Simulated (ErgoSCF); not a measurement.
# C2H3N (SMILES [C-]#[N+]C), step by step

Wanted: a single-point energy (PBE/pc-0), then the energy (PBE/pc-1), then a single-point energy (PBE/pc-2) of C2H3N. 

The results are computed with ErgoSCF 3.8.

5 further runs of the same task are left out: 5 set aside as unsound or not needed. Runs told in other sessions of the task aren't counted.

**1. The system as given**

C2H3N: 6 atoms, total charge 0, spin state singlet. As SMILES, `[C-]#[N+]C`. The shape is that of a GFN2-xTB optimisation.

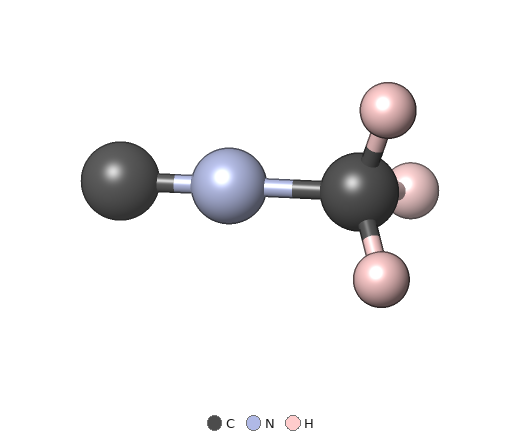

The structure, seen from a chosen angle (carbon dark grey, nitrogen light blue, hydrogen pink).

**2. A single-point energy at PBE/pc-0 (run 1)**

Input file mol.xyz:

```xyz
6
C2H3N
C      0.795140    -1.710370     0.877810
N      0.349100    -0.756470     0.387710
C     -0.182290     0.392490    -0.201380
H     -1.130340     0.148150    -0.683830
H      0.517240     0.775730    -0.946310
H     -0.348860     1.150470     0.566000
```

Input file job.ego:

```
set_nthreads("env")
molecule "mol.xyz"
scf.output_mulliken_pop = 1
scf.convergence_threshold = 1e-06
charge = 0
tmpdir = "."
basis = "pc-0"
scf.max_number_of_iterations = 70
scf.use_diagonalization = 1
run "PBE"
```

The basis set pc-0 is read from a file made from the Basis Set Exchange's data (not shown).

On the command line:

```console
$ ergo < job.ego
```

What it wrote, cut to the lines that bear on the results:

```text
[...]
INDF Weighted mixed functional:
[...]
INSC Energy   1 =        -76.48228655144
[...]
INDE E_LUMO =          0.00866263373
[...]
INSC Energy  27 =       -132.16542028416  ( diff     -0.000000000000796 )
[...]
RESC CONVERGED after  27 iterations.
RESC FINAL ENERGY:       -132.16542028416
[...]
INSC SCF: dipole_moment_x [atomic units] =      -0.50227416
INSC SCF: dipole_moment_y [atomic units] =       1.08356729
INSC SCF: dipole_moment_z [atomic units] =      -0.55581323
[...]
```

Run time: 3 s. Hardware: 1 thread of Arm Neoverse V1, shared host; peak memory 0.26 GiB.

**3. A single-point energy at PBE/pc-1 (run 2)**

mol.xyz is that of step 2.

job.ego: that of step 2 with these lines changed.

```diff
@@ -6,3 +6,3 @@
 tmpdir = "."
-basis = "pc-0"
+basis = "pc-1"
 scf.max_number_of_iterations = 70
```

The basis set pc-1 is read from a file made from the Basis Set Exchange's data (not shown).

On the command line:

```console
$ ergo < job.ego
```

What it wrote, cut to the lines that bear on the results:

```text
[...]
INDF Weighted mixed functional:
[...]
INSC Energy   1 =        -47.58752053231
[...]
INDE E_LUMO =         -0.00616372406
[...]
INSC Energy  21 =       -132.52270793102  ( diff     -0.000000000011227 )
[...]
RESC CONVERGED after  21 iterations.
RESC FINAL ENERGY:       -132.52270793102
[...]
INSC SCF: dipole_moment_x [atomic units] =      -0.57682895
INSC SCF: dipole_moment_y [atomic units] =       1.24282811
INSC SCF: dipole_moment_z [atomic units] =      -0.63766546
[...]
```

Wall time 8.4 s (1 thread of Arm Neoverse V1, shared host); peak memory 0.26 GiB.

**4. A single-point energy at PBE/pc-2 (run 3)**

mol.xyz is that of step 3.

job.ego: that of step 3 with these lines changed.

```diff
@@ -6,3 +6,3 @@
 tmpdir = "."
-basis = "pc-1"
+basis = "pc-2"
 scf.max_number_of_iterations = 70
```

The basis set pc-2 is read from a file made from the Basis Set Exchange's data (not shown).

On the command line:

```console
$ ergo < job.ego
```

What it wrote, cut to the lines that bear on the results:

```text
[...]
INDF Weighted mixed functional:
[...]
INSC Energy   1 =        -13.16984860639
[...]
INDE E_LUMO =         -0.01614417889
[...]
INSC Energy  32 =       -132.59916667039  ( diff     -0.000000000004633 )
[...]
RESC CONVERGED after  32 iterations.
RESC FINAL ENERGY:       -132.59916667039
[...]
INSC SCF: dipole_moment_x [atomic units] =      -0.59449183
INSC SCF: dipole_moment_y [atomic units] =       1.28045397
INSC SCF: dipole_moment_z [atomic units] =      -0.65700760
[...]
```

It took 3.2 min on 1 thread of Arm Neoverse V1, shared host; peak memory 0.31 GiB.

**5. Summary of results**

```
                      quantity          value
 run 1, PBE/pc-0: total energy  -132.16542 Eh
run 1, PBE/pc-0: dipole moment         3.35 D
 run 2, PBE/pc-1: total energy  -132.52271 Eh
run 2, PBE/pc-1: dipole moment         3.84 D
 run 3, PBE/pc-2: total energy  -132.59917 Eh
run 3, PBE/pc-2: dipole moment         3.96 D
```

In words: Mulliken charges (run 1, PBE/pc-0) run from -0.46 on C3 to +0.23 on H4; they depend strongly on the basis.
